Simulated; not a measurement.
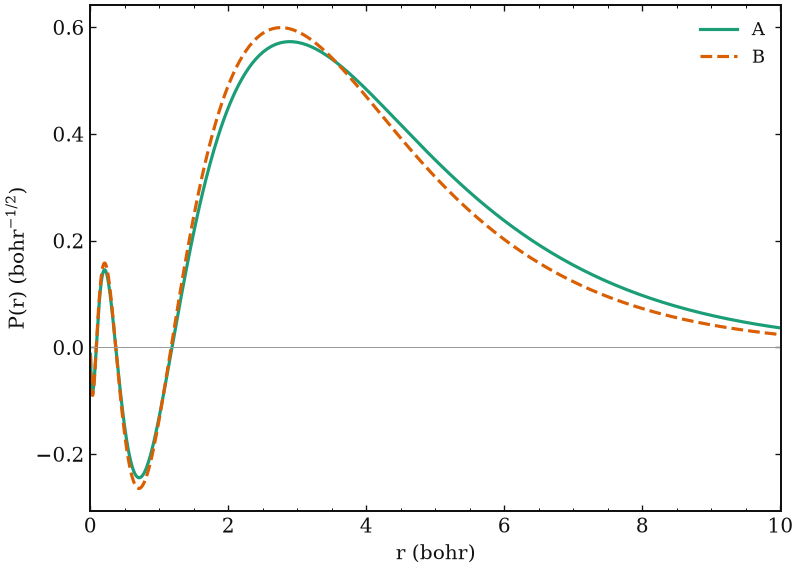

The neutral vanadium atom was computed in two configurations: [Ar] 3d3 4s2; [Ar] 3d4 4s1. Computed with the in-house radial solver: scalar-relativistic Kohn-Sham, PBE, spin-unpolarised, spherical densities, point nucleus.

The plot shows P(r) = r R(r) of the 4s orbital in both runs (large components where relativistic).

> Which curve belongs to which run?

A is [Ar] 3d4 4s1 (⟨r⟩ = 3.58 bohr, eigenvalue −3.87 eV); B is [Ar] 3d3 4s2 (⟨r⟩ = 3.35 bohr, eigenvalue −4.70 eV). The orbital is smaller where the other electrons screen the nucleus less.

Timing: of two timed runs behind this, the shorter took 0.12 s of wall time and the longer 0.13 s, on one thread of Arm Neoverse N1. The hosts were shared with other jobs.
